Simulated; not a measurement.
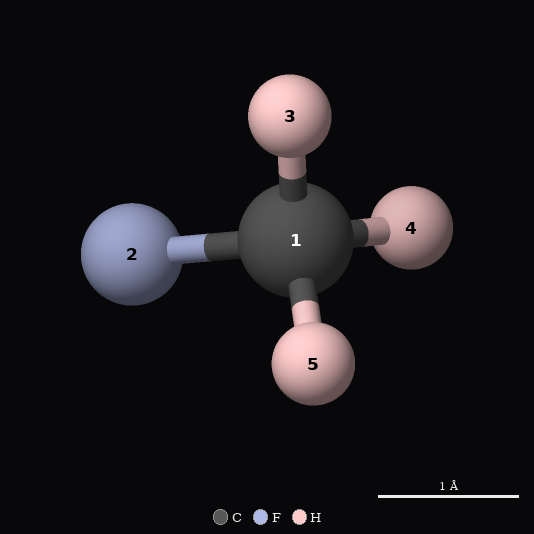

Orthographic view with a scale bar. The geometry was computed by an optimisation with PBE0-D4/def2-TZVP. No frequency run is at hand to confirm it as a minimum.

Reconstruct the coordinates (Å) as seen: x to the right, y up, z towards the viewer, origin at the mean of the atomic positions.

```xyz
5
CH3F
C    0.05   0.00   0.03
F   -1.12  -0.10  -0.67
H    0.01   0.89   0.67
H    0.88   0.09  -0.67
H    0.18  -0.89   0.65
```

Time and hardware: the PBE0-D4/def2-TZVP relaxation behind this (5 atoms in its input) took 1.4 s of wall time on 2 threads (processor not recorded). The program was a development build.
